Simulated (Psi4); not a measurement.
# CuNH4 (Cu(NH3)H) at RPBE/pcseg-1 (Cholesky decomposition)

Aim: the vertical ionisation energy of CuNH4 (Cu(NH3)H) at RPBE/pcseg-1 (Cholesky decomposition), from 2 runs. 

The calculation is run with Psi4 1.11.

1 further run of the same task is left out (it didn't finish).

## (1) Starting point

The species is CuNH4 (6 atoms), meant as a singlet with charge 0. SMILES: `[H][Cu]<-[NH3]`. Geometry: a GFN2-xTB relaxation, a rough one for these elements and not checked as a minimum.

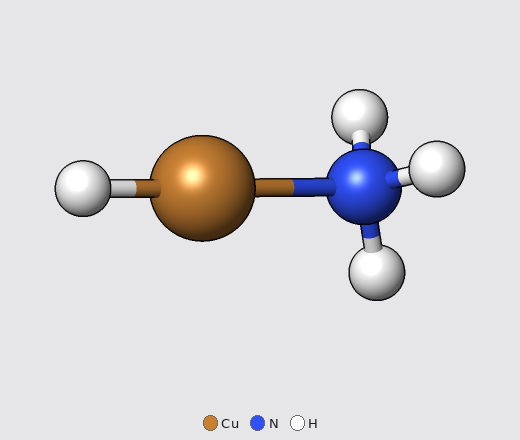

The structure, seen from a chosen angle (copper orange, nitrogen blue, hydrogen white).

## (2) A single-point energy at RPBE/pcseg-1 (Cholesky decomposition)

File cuh4n.xyz:

```xyz
6
CuH4N
Cu    -0.012740     0.006930    -1.240190
N      0.000760    -0.001200     0.729060
H     -0.413680     0.860500     1.078460
H      0.964450    -0.071390     1.049950
H     -0.532190    -0.799250     1.068800
H     -0.006600     0.004410    -2.686070
```

File job.py:

```python
import psi4

psi4.set_memory('1600 MB')
psi4.set_num_threads(1)
psi4.set_output_file('cuh4n.out', False)

with open('cuh4n.xyz') as f:
    atoms = ''.join(f.readlines()[2:])
mol = psi4.geometry('0 1\n' + atoms + 'no_reorient\nno_com')

psi4.set_options({
    'basis': 'pcseg-1',
    'scf_type': 'cd',
})

e = psi4.energy("rpbe")
print(f'rpbe energy: {e:.10f} Eh')
for k, v in sorted(psi4.core.scalar_variables().items()):
    print(f'{k:45s} {v:18.10f}')
```

Command:

```console
$ python job.py
```

cuh4n.out:

```text
[...]
  Running in c1 symmetry.
[...]
  Nuclear repulsion =   96.955279828491456
[...]
  Multiplicity = 1
[...]
  Nalpha       = 20
  Nbeta        = 20
[...]
    Number of basis functions: 65
[...]
   @RKS iter   1: -1695.05580369293875   -5.98924e-02   3.10882e-02 ADIIS/DIIS
[...]
   @RKS iter  10: -1697.45902949436368   -2.83419e-08   5.02258e-07 DIIS
[...]
    Orbital Energies [Eh]
    ---------------------
    Doubly Occupied:
       1A   -321.373834     2A    -38.165792     3A    -33.471090
       4A    -33.464143     5A    -33.464139     6A    -14.063600
       7A     -4.044416     8A     -2.602803     9A     -2.588522
      10A     -2.588516    11A     -0.853894    12A     -0.490749
      13A     -0.490639    14A     -0.355458    15A     -0.220046
      16A     -0.168541    17A     -0.168504    18A     -0.159292
      19A     -0.159270    20A     -0.155163
[...]
  @RKS Final Energy: -1697.45902949436368
   => Energetics <=
    Nuclear Repulsion Energy =             96.9552798284914559
    One-Electron Energy =               -2557.4406020439646454
    Two-Electron Energy =                 838.5441258947030292
    DFT Exchange-Correlation Energy =     -75.5178331735932318
    Empirical Dispersion Energy =           0.0000000000000000
    VV10 Nonlocal Energy =                  0.0000000000000000
    Total Energy =                      -1697.4590294943636763
[...]
 Multipole Moments:
 ------------------------------------------------------------------------------------
     Multipole            Electronic (a.u.)      Nuclear  (a.u.)        Total (a.u.)
 ------------------------------------------------------------------------------------
 L = 1.  Multiply by 2.5417464519 to convert [e a0] to [Debye]
 Dipole X            :          0.6767676           -0.6654860            0.0112816
 Dipole Y            :         -0.3593962            0.3530764           -0.0063198
 Dipole Z            :         59.7629156          -57.3549831            2.4079325
 Magnitude           :                                                    2.4079672
[...]
```

On the terminal:

```text
rpbe energy: -1697.4590294944 Eh
CURRENT ENERGY                                  -1697.4590294944
CURRENT REFERENCE ENERGY                        -1697.4590294944
DD SOLVATION ENERGY                                 0.0000000000
DFT FUNCTIONAL TOTAL ENERGY                     -1697.4590294944
DFT TOTAL ENERGY                                -1697.4590294944
DFT VV10 ENERGY                                     0.0000000000
DFT XC ENERGY                                     -75.5178331736
GRID ELECTRONS ALPHA                               19.9999996842
GRID ELECTRONS BETA                                19.9999996842
GRID ELECTRONS TOTAL                               39.9999993683
NUCLEAR REPULSION ENERGY                           96.9552798285
ONE-ELECTRON ENERGY                             -2557.4406020440
PCM POLARIZATION ENERGY                             0.0000000000
PE ENERGY                                           0.0000000000
SCF ITERATION ENERGY                            -1697.4590294944
SCF ITERATIONS                                     10.0000000000
SCF TOTAL ENERGY                                -1697.4590294944
TWO-ELECTRON ENERGY                               838.5441258947
XC GRID RADIAL POINTS                              75.0000000000
XC GRID SPHERICAL POINTS                          302.0000000000
XC GRID TOTAL POINTS                           130688.0000000000
```

It took 3.3 s on 1 thread of AMD EPYC 9R45 (Zen 5), shared host; peak memory 0.43 GiB.

## (3) The doublet cation at the same level

File job.py:

```python
import psi4

psi4.set_memory(1600000000)
psi4.set_num_threads(1)
psi4.core.set_output_file('psi4.out', False)

m = psi4.geometry("""
1 2
Cu    -0.012740     0.006930    -1.240190
N      0.000760    -0.001200     0.729060
H     -0.413680     0.860500     1.078460
H      0.964450    -0.071390     1.049950
H     -0.532190    -0.799250     1.068800
H     -0.006600     0.004410    -2.686070
no_reorient
no_com
""")

psi4.set_options({
    'basis': 'pcseg-1',
    'reference': 'uks',
    'scf_type': 'cd',
})

result = psi4.energy('rpbe')
print(f'rpbe energy: {result:.10f} Eh')
```

Command:

```console
$ python job.py
```

psi4.out:

```text
[...]
  Running in c1 symmetry.
[...]
  Nuclear repulsion =   96.955279828491456
[...]
  Multiplicity = 2
[...]
  Nalpha       = 20
  Nbeta        = 19
[...]
    Number of basis functions: 65
[...]
   @UKS iter   1: -1694.95067420886426    4.52371e-02   3.02098e-02 DIIS/ADIIS
[...]
   @UKS iter  12: -1697.16636590840062   -8.49423e-09   8.07487e-07 DIIS
[...]
   @S^2 Observed:                7.511482504E-01
[...]
    Orbital Energies [Eh]
    ---------------------
    Alpha Occupied:
       1A   -321.711443     2A    -38.506842     3A    -33.819652
       4A    -33.799705     5A    -33.799703     6A    -14.268785
       7A     -4.394186     8A     -2.967336     9A     -2.930162
      10A     -2.930160    11A     -1.057020    12A     -0.691464
      13A     -0.691273    14A     -0.614853    15A     -0.523464
      16A     -0.509080    17A     -0.509030    18A     -0.496024
      19A     -0.495993    20A     -0.478585
    Alpha Virtual:
      21A     -0.230420    22A     -0.161634    23A     -0.161528
      24A     -0.140387    25A     -0.111353    26A     -0.111302
[...]
  @UKS Final Energy: -1697.16636590840062
   => Energetics <=
    Nuclear Repulsion Energy =             96.9552798284914559
    One-Electron Energy =               -2545.3857838450171585
    Two-Electron Energy =                 826.5317636172834455
    DFT Exchange-Correlation Energy =     -75.2676255091583783
    Empirical Dispersion Energy =           0.0000000000000000
    VV10 Nonlocal Energy =                  0.0000000000000000
    Total Energy =                      -1697.1663659084006213
[...]
 Multipole Moments:
 ------------------------------------------------------------------------------------
     Multipole            Electronic (a.u.)      Nuclear  (a.u.)        Total (a.u.)
 ------------------------------------------------------------------------------------
 L = 1.  Multiply by 2.5417464519 to convert [e a0] to [Debye]
 Dipole X            :          0.6573704           -0.6654860           -0.0081155
 Dipole Y            :         -0.3482300            0.3530764            0.0048465
 Dipole Z            :         57.1191023          -57.3549831           -0.2358809
 Magnitude           :                                                    0.2360702
[...]
```

Standard output:

```text
rpbe energy: -1697.1663659084 Eh
```

Run time: 4.8 s. Hardware: 1 thread of AMD EPYC 9R45 (Zen 5), shared host; peak memory 0.43 GiB.

## (4) Results

At RPBE/pcseg-1 (Cholesky decomposition):

```
                                          quantity           value
                       singlet CuNH4: total energy  -1697.45903 Eh
                      singlet CuNH4: dipole moment          6.12 D
                        singlet CuNH4: HOMO energy        -4.22 eV
                        singlet CuNH4: LUMO energy        -0.82 eV
                      singlet CuNH4: HOMO–LUMO gap         3.40 eV
                      doublet cation: total energy  -1697.16637 Eh
doublet cation: HOMO energy (highest over α and β)       -13.02 eV
 doublet cation: LUMO energy (lowest over α and β)       -11.87 eV
                              doublet cation: ⟨S²⟩           0.751
vertical ionisation energy (to the doublet cation)        7.964 eV
```

In words: Removing an electron at fixed nuclei costs 7.96 eV (768 kJ/mol). The negative HOMO energy of the first species, 4.22 eV, lies 3.74 eV below that difference.
